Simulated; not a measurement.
## Electronic structure of C5H5F2NbO (NbCpOF2) in real space

Input file:

```
crystal:
  periodic: [false, false, false]
  atoms:
    - {symbol: Nb, position_ang: [0.050644, 0.005797, -1.384073]}
    - {symbol: C, position_ang: [-1.198793, -0.088287, 0.845289]}
    - {symbol: C, position_ang: [-0.452863, 1.110063, 0.803430]}
    - {symbol: C, position_ang: [0.926108, 0.773789, 0.735608]}
    - {symbol: C, position_ang: [1.028928, -0.639937, 0.730823]}
    - {symbol: C, position_ang: [-0.286630, -1.169510, 0.782104]}
    - {symbol: H, position_ang: [-2.285517, -0.168162, 0.856473]}
    - {symbol: H, position_ang: [-0.862602, 2.119444, 0.789258]}
    - {symbol: H, position_ang: [1.759796, 1.473411, 0.682195]}
    - {symbol: H, position_ang: [1.953949, -1.211811, 0.668591]}
    - {symbol: H, position_ang: [-0.549232, -2.226641, 0.755044]}
    - {symbol: O, position_ang: [1.585483, 0.007494, -2.104213]}
    - {symbol: F, position_ang: [-0.835563, 1.512702, -2.076818]}
    - {symbol: F, position_ang: [-0.833729, -1.498362, -2.083712]}
basis:
  gaussian: {orbitals: def2-TZVP, initial_orbitals: start.molden}
hamiltonian: {xc: pbe0, dispersion: d4}
scf: {omitted_lower_state_checks: [starts]}
output: {forces: true, orbitals: {seedname: orbitals}}
```

Launched as:

```sh
dft run in.yaml --threads 2 --pin off --events-out ev --progress --plain --max-ram 32768MiB --backend cuda --devices 0, --max-vram 18GiB
```

Geometry: PBE0-D4/def2-SVP; core potentials replace the inner electrons of Nb.

Level of theory: RKS PBE0-D4/def2-TZVP.

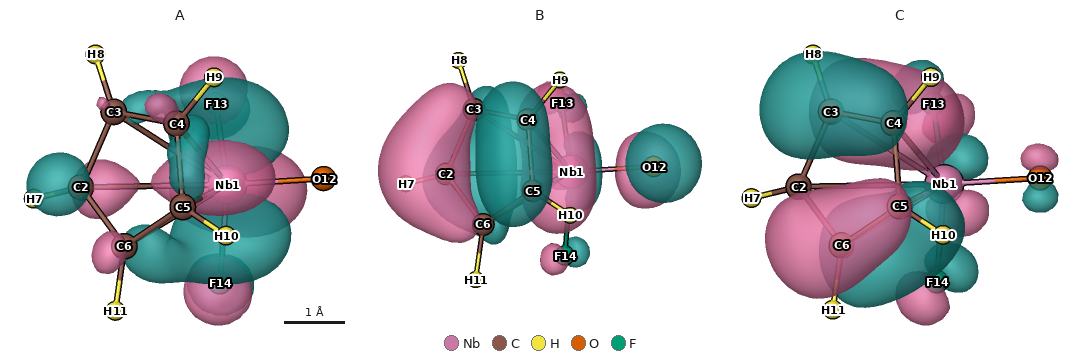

Figure 1. Three frontier orbitals at ±0.1 Å⁻³ᐟ² (teal and pink are the two phases), in no order.

Q: Order the three orbitals by energy and name them.

A: C is the HOMO−1 (−8.20 eV). It lies mainly on C6 (about 20 %), C3 (about 20 %), C4 (about 15 %), Nb1 (about 15 %) and C5 (about 10 %). B is the HOMO (−7.72 eV). By Hirshfeld shares it lies mainly on C2 (about 25 %), O12 (about 15 %), C5 (about 15 %), C4 (about 15 %), Nb1 (about 10 %) and C3 (about 10 %). A is the LUMO (−1.91 eV). By Hirshfeld shares it lies mainly on Nb1 (about 65 %), F14 (about 10 %) and F13 (about 10 %).

Q: What is the HOMO–LUMO gap?

A: 5.81 eV between the orbital energies.

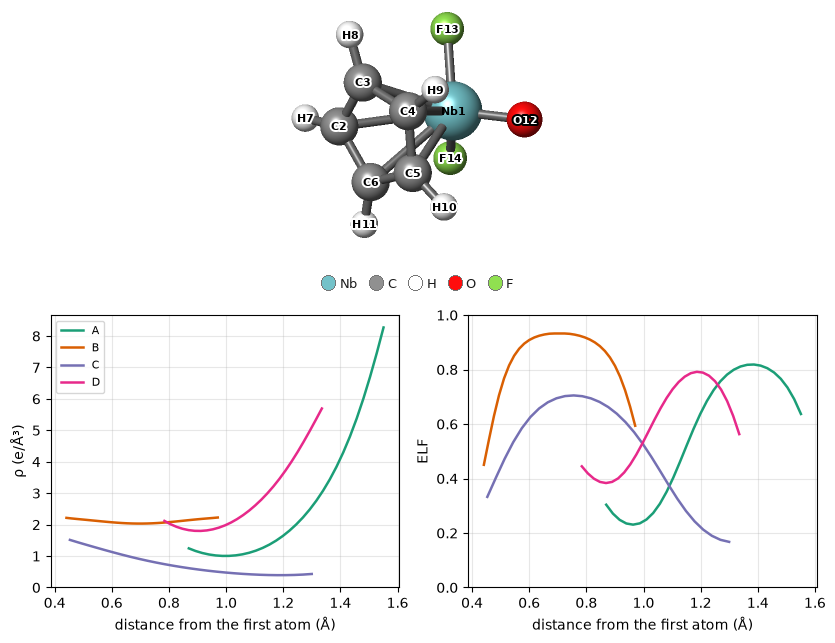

Figure 2. Electron density and ELF along straight lines between neighbouring atoms. The curves leave out the atomic cores. The structure is drawn too.

Q: Which curve belongs to which contact (C–C, C–Nb, Nb–F and Nb–O)? The first atom named is at distance zero.

A: Curve A: Nb–F (1.88 Å): the density is about 1.1 e/Å³ at the midpoint; the ELF peaks at about 0.80 in the valence shell of F, 0.5 Å from its nucleus, and drops to about 0.25 between the two atoms. Curve B: C–C (1.41 Å): ρ at the midpoint is about 2 e/Å³; the ELF peaks at about 0.95 between the atoms: localised, covalent bonding. Curve C: C–Nb (2.42 Å): the density is about 0.39 e/Å³ at the midpoint; the ELF peaks at about 0.70 in the valence shell of C, 0.8 Å from its nucleus, and is about 0.20 at the midpoint. Curve D: Nb–O (1.70 Å): ρ at the midpoint is about 1.9 e/Å³; the ELF peaks at about 0.80 in the valence shell of O, 0.5 Å from its nucleus, and drops to about 0.40 between the two atoms.

The PBE0-D4/def2-TZVP single point behind this (14 atoms in its input) needed 2.9 s on one NVIDIA H100 GPU, with 2 threads of AMD EPYC 7R13. The host and GPU were shared, and the program was a development build.
